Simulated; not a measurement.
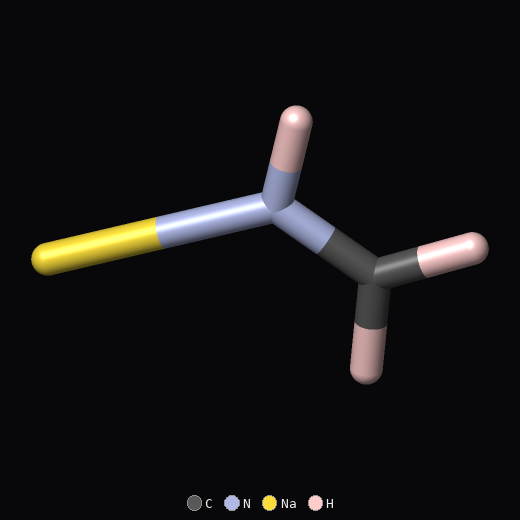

Rendered structure (stick style).

The species is neutral and a spin doublet. Computed geometry: PBE0-D4/def2-TZVP optimisation. No frequency run is at hand to confirm it as a minimum.

Describe the molecule.

Formula CH₃NNa. The point group is Cs. It is an open-shell species. All atoms lie on one plane. Coordination: 1 C trigonal planar; 1 N trigonal planar.

More results for the same structure follow; atom numbers are the same in all pictures, views and colours differ.

## Shape

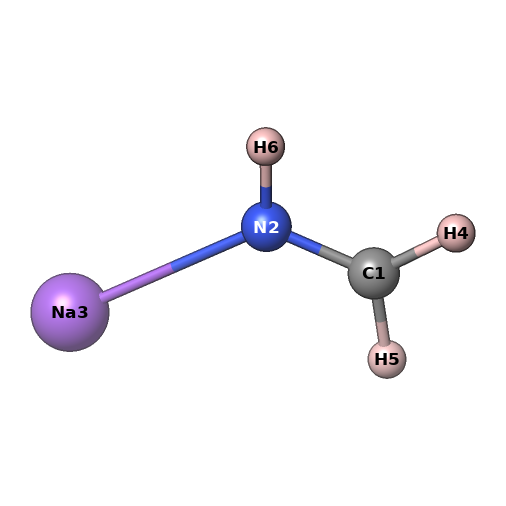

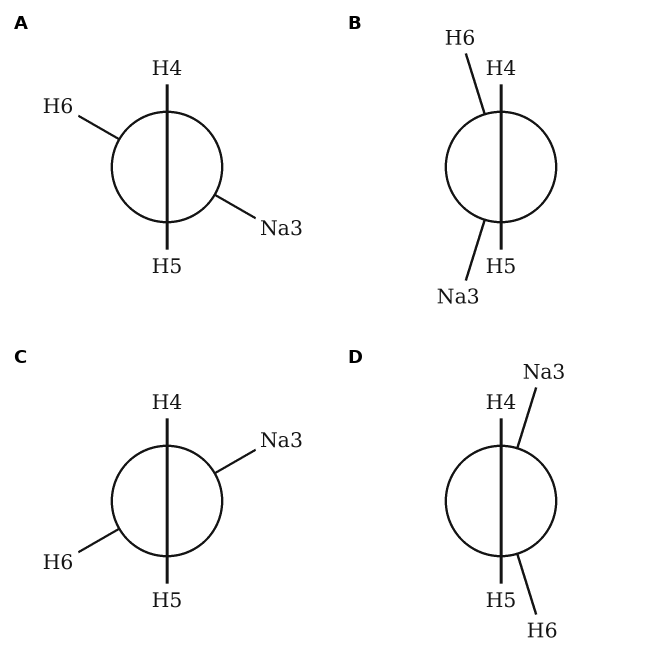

Distant atoms are faded towards the background colour. Bonds that would overlap in a projection are set slightly apart. No frequency run is at hand to confirm it as a minimum.

> Which Newman projection shows the view along C1–N2, with C1 in front?

B. The torsion angle H4–C1–N2–Na3 is 180°, antiperiplanar (anti).

## Electronic properties

No frequency run is at hand to confirm it as a minimum. Level of theory: UKS PBE0-D4/def2-TZVPP.

Computed properties:

- HOMO energy (Kohn–Sham orbital): −2.81 eV
- ⟨S²⟩ of the determinant: 0.750

## Dipole moment

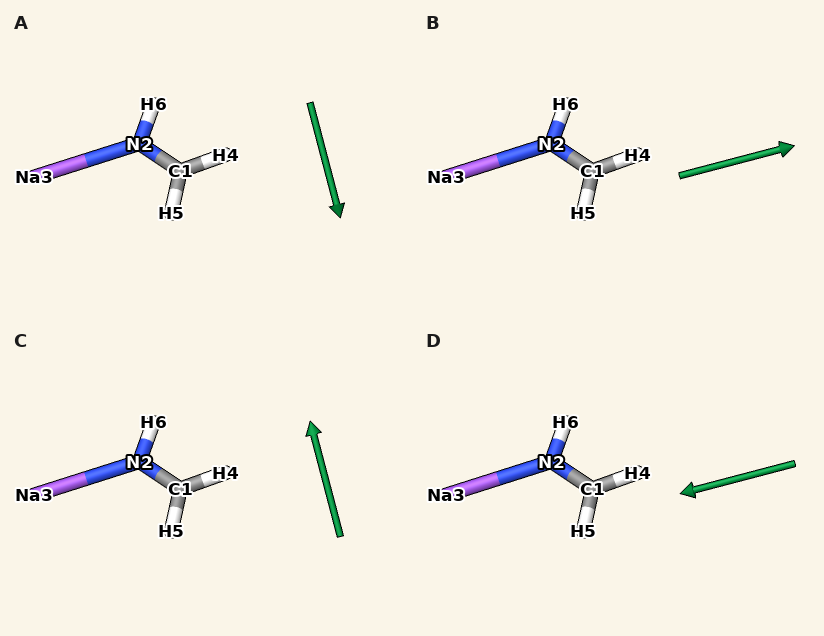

The same molecule four times, each with an arrow. No frequency run is at hand to confirm it as a minimum. Level of theory: UKS PBE0-D4/def2-TZVP.

> Which arrow points along the dipole moment, from the negative to the positive end?

B. The dipole moment is 5.36 D; it points from the side of Na3 to the side of H4 (the outermost atoms at the two ends).

## Charges

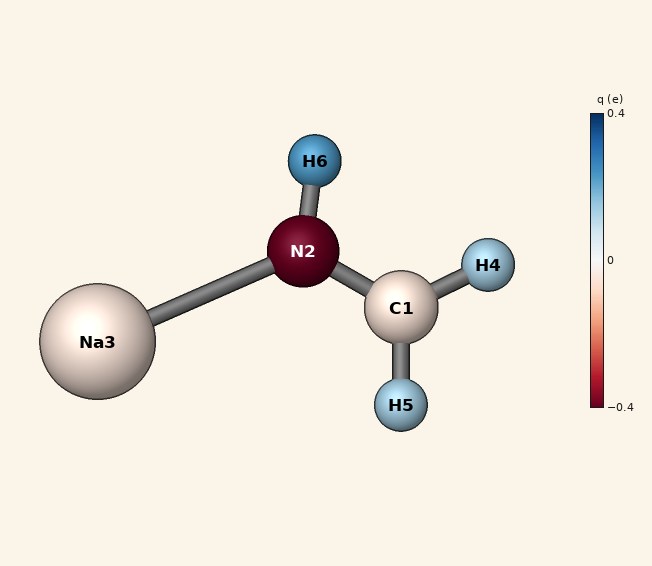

Atoms are coloured by their Mulliken charges. No frequency run is at hand to confirm it as a minimum. Properties computed with UKS PBE0-D4/def2-TZVP.

Give the Mulliken charges atom by atom.

| atom | value (e) |
| --- | --- |
| C1 | −0.05 |
| N2 | −0.40 |
| Na3 | −0.05 |
| H4 | 0.13 |
| H5 | 0.14 |
| H6 | 0.23 |

Mulliken values depend strongly on the basis set and can even reverse the polarity of a bond.

Wall time of the runs with 6 atoms in the input: PBE0-D4/def2-TZVPP, 5.5 s; PBE0-D4/def2-TZVP, 47 s. They ran on 2 threads of Arm Neoverse V1. Launch command: `dft run in.yaml --threads 2 --pin off --events-out ev --progress --plain --max-ram 4352MiB`. The times give a sense of scale, and aren't a controlled comparison. The hosts were shared, so the times are rough. The program was a development build.
